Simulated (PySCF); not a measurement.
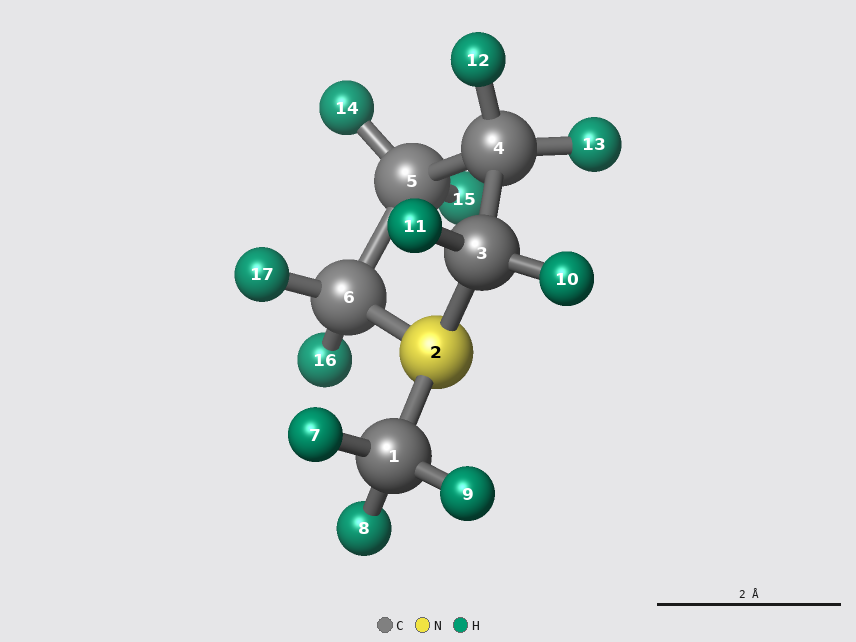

Atoms carry their numbers in the input. The computed structure is the end point of a PBE0-D3(BJ)/def2-SVP optimisation. No frequency run is at hand to confirm it as a minimum.

Question: What is the geometry at C6?

Answer: C6 has 4 neighbours (N2 at 1.44, C5 at 1.53, H16 at 1.10, H17 at 1.12 Å); the arrangement is tetrahedral.

Question: How are the neighbours of atom 5 arranged?

Answer: C5 has 4 neighbours (C4 at 1.55, C6 at 1.53, H14 at 1.10, H15 at 1.10 Å); the arrangement is tetrahedral.

Question: How are the neighbours of atom 1 arranged?

Answer: C1 has 4 neighbours (N2 at 1.43, H7 at 1.12, H8 at 1.10, H9 at 1.10 Å); the arrangement is tetrahedral.

Question: What is the geometry at C4?

Answer: C4 has 4 neighbours (C3 at 1.53, C5 at 1.55, H12 at 1.10, H13 at 1.10 Å); the arrangement is tetrahedral.

Question: What is the dihedral angle C1–N2–C6–C5?

Answer: 172° in size, that is anti.

Cost: the PBE0-D3(BJ)/def2-SVP geometry optimisation behind this (17 atoms in its input) took 93 s of wall time on one thread of AMD EPYC 7571, with a peak memory of 0.66 GiB. The host was shared, so the time is rough.
